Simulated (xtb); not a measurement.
C2H10BNSi: single-point calculation

- system: C2H10BNSi, SMILES [BH3-][NH2+]C1C[SiH2]1
- method: GFN1-xTB (xtb 6.7.1 later snapshot)

The geometry comes from this level: GFN2-xTB.

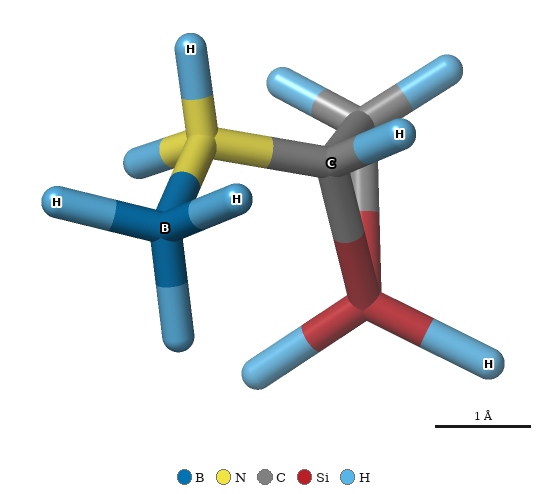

Figure 1. The structure (stick view, seen at a tilt).

Input (coord)
```
$coord
      0.381157759337     -3.956349511778      0.135039828866  b
      1.529619914317     -1.129111359464     -0.413358692501  n
     -0.371954793110      0.741282866907     -1.021000127874  c
      0.320497550737      3.537945250524     -0.658475068126  c
     -2.207048935473      2.357130984291      1.581814149879  si
     -1.069773959151     -3.695510614796      1.847263978605  h
      2.162394707148     -5.231026474622      0.675161349806  h
     -0.624459997883     -4.619662278783     -1.767989967677  h
      2.468341366725     -0.616749915294      1.179907197694  h
      2.812951822812     -1.306254286386     -1.836227978038  h
     -1.289643593751      0.269739507029     -2.789235759948  h
     -0.133263486309      4.779684287016     -2.216592052402  h
      2.217593607248      3.891758672838      0.025114460196  h
     -4.802512178601      3.081614185950      1.100652084027  h
     -1.393937578569      1.895508686567      4.157907700230  h
$end
```

File xtb.inp
```
$scc
   broydamp=0.2
$end
```

Launched with:
```bash
xtb coord -u 0 --input xtb.inp --sp --gfn 1 > coord.out
```

The program's output
```
* xtb version 6.7.1
   ID    Z sym.   atoms
    1    5 b      1
    2    7 n      2
    3    6 c      3, 4
    4   14 si     5
    5    1 h      6-15

           -------------------------------------------------
          |                Calculation Setup                |
           -------------------------------------------------

          program call               : xtb coord -u 0 --input xtb.inp --sp --gfn 1
          coordinate file            : coord
          omp threads                :                     1

           -------------------------------------------------
          |                 G F N 1 - x T B                 |
           -------------------------------------------------

      * Hamiltonian:
        H0-scaling (s, p, d)           1.850000    2.250000    2.000000
        zeta-weighting                 0.000000
      * Dispersion:
        s8                             2.400000
        a1                             0.630000
        a2                             5.000000
        s9                             0.000000
      * Repulsion:
        kExp                           1.500000
        rExp                           1.000000
      * Coulomb:
        alpha                          2.000000
        third order                    atomic
        anisotropic                    false
      * Halogen bond correction:
        rad-scale                      1.300000
        damping                        0.440000

          ...................................................
          :                      SETUP                      :
          :.................................................:
          :  # basis functions                  46          :
          :  # atomic orbitals                  45          :
          :  # shells                           31          :
          :  # electrons                        30          :
          :  # halogen bonds                     0          :
          :  max. iterations                   250          :
          :  Hamiltonian                  GFN1-xTB          :
          :  restarted?                      false          :
          :  GBSA solvation                  false          :
          :  PC potential                    false          :
          :  electronic temp.          300.0000000     K    :
          :  accuracy                    1.0000000          :
          :  -> integral cutoff          0.2500000E+02      :
          :  -> integral neglect         0.1000000E-07      :
          :  -> SCF convergence          0.1000000E-05 Eh   :
          :  -> wf. convergence          0.2000000E-04 e    :
          :  Broyden damping             0.2000000          :
          :  net charge                          0          :
          :  unpaired electrons                  0          :
          ...................................................

 iter      E             dE          RMSdq      gap      omega  full diag
   1    -16.1039475 -0.161039E+02  0.768E+00    4.27       0.0  T
   2    -16.1527642 -0.488166E-01  0.613E+00    4.43       1.0  T
   3    -16.1623344 -0.957028E-02  0.150E+00    3.80       1.0  T
   4    -16.1721992 -0.986475E-02  0.489E-01    3.93       1.0  T
   5    -16.1740535 -0.185436E-02  0.109E-01    4.18       1.0  T
   6    -16.1741396 -0.861049E-04  0.391E-02    4.22       1.0  T
   7    -16.1741487 -0.905034E-05  0.150E-02    4.25       1.7  T
   8    -16.1741492 -0.538408E-06  0.545E-03    4.25       4.7  T
   9    -16.1741495 -0.260759E-06  0.145E-03    4.26      17.9  T
  10    -16.1741495 -0.128017E-07  0.269E-04    4.26      96.0  T
  11    -16.1741495 -0.527649E-10  0.131E-04    4.26     196.8  T
  12    -16.1741495 -0.268511E-09  0.304E-05    4.26     849.2  T

   *** convergence criteria satisfied after 12 iterations ***

         #    Occupation            Energy/Eh            Energy/eV
      -------------------------------------------------------------
         1        2.0000           -0.8021723             -21.8282
       ...           ...                  ...                  ...
         9        2.0000           -0.5081140             -13.8265
        10        2.0000           -0.4946975             -13.4614
        11        2.0000           -0.4740726             -12.9002
        12        2.0000           -0.4447866             -12.1033
        13        2.0000           -0.4045249             -11.0077
        14        2.0000           -0.3968591             -10.7991
        15        2.0000           -0.3965760             -10.7914 (HOMO)
        16                         -0.2400685              -6.5326 (LUMO)
        17                         -0.2121600              -5.7732
        18                         -0.1855490              -5.0490
        19                         -0.1625385              -4.4229
        20                         -0.1301127              -3.5405
       ...                                ...                  ...
        45                          1.4280302              38.8587
      -------------------------------------------------------------
                  HL-Gap            0.1565075 Eh            4.2588 eV
             Fermi-level           -0.3183222 Eh           -8.6620 eV

 SCC (total)                   0 d,  0 h,  0 min,  0.010 sec
 SCC setup                      ...        0 min,  0.000 sec (  0.836%)
 Dispersion                     ...        0 min,  0.000 sec (  0.348%)
 classical contributions        ...        0 min,  0.000 sec (  0.089%)
 integral evaluation            ...        0 min,  0.002 sec ( 21.139%)
 iterations                     ...        0 min,  0.004 sec ( 35.377%)
 molecular gradient             ...        0 min,  0.004 sec ( 41.101%)
 printout                       ...        0 min,  0.000 sec (  0.983%)

         :::::::::::::::::::::::::::::::::::::::::::::::::::::
         ::                     SUMMARY                     ::
         :::::::::::::::::::::::::::::::::::::::::::::::::::::
         :: total energy             -15.987134743475 Eh    ::
         :: gradient norm              0.050868739834 Eh/a0 ::
         :: HOMO-LUMO gap              4.258786337162 eV    ::
         ::.................................................::
         :: SCC energy               -16.174149509969 Eh    ::
         :: -> electrostatic           0.024410854867 Eh    ::
         :: repulsion energy           0.192503772548 Eh    ::
         :: dispersion energy         -0.005489006054 Eh    ::
         :: halogen bond corr.         0.000000000000 Eh    ::
         :: add. restraining           0.000000000000 Eh    ::
         :: total charge              -0.000000000000 e     ::
         :::::::::::::::::::::::::::::::::::::::::::::::::::::

           -------------------------------------------------
          |                Property Printout                |
           -------------------------------------------------

    * Orbital Energies and Occupations

         #    Occupation            Energy/Eh            Energy/eV
      -------------------------------------------------------------
         1        2.0000           -0.8021723             -21.8282
       ...           ...                  ...                  ...
         3        2.0000           -0.6220280             -16.9262
         4        2.0000           -0.6150374             -16.7360
         5        2.0000           -0.5967853             -16.2394
         6        2.0000           -0.5615370             -15.2802
         7        2.0000           -0.5581895             -15.1891
         8        2.0000           -0.5256858             -14.3046
         9        2.0000           -0.5081140             -13.8265
        10        2.0000           -0.4946975             -13.4614
        11        2.0000           -0.4740726             -12.9002
        12        2.0000           -0.4447866             -12.1033
        13        2.0000           -0.4045249             -11.0077
        14        2.0000           -0.3968591             -10.7991
        15        2.0000           -0.3965760             -10.7914 (HOMO)
        16                         -0.2400685              -6.5326 (LUMO)
        17                         -0.2121600              -5.7732
        18                         -0.1855490              -5.0490
        19                         -0.1625385              -4.4229
        20                         -0.1301127              -3.5405
        21                         -0.1201720              -3.2700
        22                         -0.1054190              -2.8686
        23                         -0.0962246              -2.6184
        24                         -0.0767874              -2.0895
        25                         -0.0656895              -1.7875
        26                         -0.0502773              -1.3681
       ...                                ...                  ...
        45                          1.4280302              38.8587
      -------------------------------------------------------------
                  HL-Gap            0.1565075 Eh            4.2588 eV
             Fermi-level           -0.3183222 Eh           -8.6620 eV

  Mulliken/CM5 charges         n(s)   n(p)   n(d)
     1      0.03438 -0.28736   0.872  2.094  0.000
     2     -0.23597 -0.70429   1.463  3.773  0.000
     3      0.01211  0.04289   1.004  2.984  0.000
     4     -0.19382 -0.25876   1.017  3.177  0.000
     5      0.26466  0.00669   1.315  1.878  0.543
     6     -0.12802 -0.01885   1.128  0.000  0.000
     7     -0.13085 -0.02271   1.131  0.000  0.000
     8     -0.12754 -0.01865   1.128  0.000  0.000
     9      0.21117  0.40931   0.789  0.000  0.000
    10      0.21433  0.40830   0.786  0.000  0.000
    11      0.04702  0.11775   0.953  0.000  0.000
    12      0.05280  0.10971   0.947  0.000  0.000
    13      0.04590  0.10514   0.954  0.000  0.000
    14     -0.03264  0.05565   1.033  0.000  0.000
    15     -0.03351  0.05518   1.034  0.000  0.000

Wiberg/Mayer (AO) data.
largest (>0.10) Wiberg bond orders for each atom

 ---------------------------------------------------------------------------
     #   Z sym  total        # sym  WBO       # sym  WBO       # sym  WBO
 ---------------------------------------------------------------------------
     1   5      3.574 --     8      0.966     7      0.961     6      0.938
                             2      0.644
     2   7      3.490 --     3      0.938     9      0.934    10      0.930
                             1      0.644
     3   6      3.879 --     5      1.014    11      0.950     2      0.938
                             4      0.909
     4   6      3.930 --     5      1.058    12      0.947    13      0.946
                             3      0.909
     5  14      4.114 --     4      1.058     3      1.014    15      0.916
                            14      0.915
     6   1      0.983 --     1      0.938
     7   1      0.985 --     1      0.961
     8   1      0.983 --     1      0.966
     9   1      0.977 --     2      0.934
    10   1      0.974 --     2      0.930
    11   1      1.006 --     3      0.950
    12   1      1.001 --     4      0.947
    13   1      1.000 --     4      0.946
    14   1      0.996 --     5      0.915
    15   1      0.997 --     5      0.916
 ---------------------------------------------------------------------------

Topologies differ in total number of bonds
Writing topology from bond orders to xtbtopo.mol

 dipole moment from electron density (au)
     X       Y       Z
   0.6147   2.1316  -0.0409  total (Debye):    5.640

           -------------------------------------------------
          | TOTAL ENERGY              -15.987134743475 Eh   |
          | GRADIENT NORM               0.050868739834 Eh/α |
          | HOMO-LUMO GAP               4.258786337162 eV   |
           -------------------------------------------------

------------------------------------------------------------------------
------------------------------------------------------------------------
 total:
 *  cpu-time:     0 d,  0 h,  0 min,  0.015 sec
 * ratio c/w:     1.000 speedup
 SCF:
 *  cpu-time:     0 d,  0 h,  0 min,  0.010 sec
 * ratio c/w:     1.000 speedup
```

Standard error
```
normal termination of xtb
```

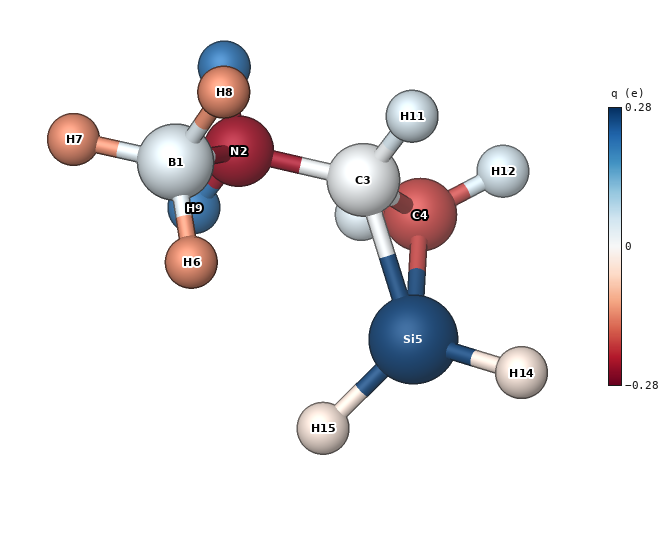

Figure 2. Mulliken charges, as the colour of each atom (ball-and-stick view, seen at a tilt; atoms are numbered from 1 in the order of the input). By element: B +0.03, N −0.24, C −0.19 to +0.01, Si +0.26 and H −0.13 to +0.21 e.

Key numbers

- outcome: converged
- electrons treated: 30
- total energy: −15.987135 hartree
- dispersion energy: −0.005489 hartree
- basis functions: 46
- HOMO: −10.79 eV
- LUMO: −6.53 eV
- dipole moment: 5.64 D
- hardware: 1 thread of Arm Neoverse V2, 24 GiB of memory available, shared host
- peak memory: 0.072 GiB

Settings chosen away from the usual ones: method = gfn1-xtb; task = energy; x = {"broyden_damping": 0.2}.
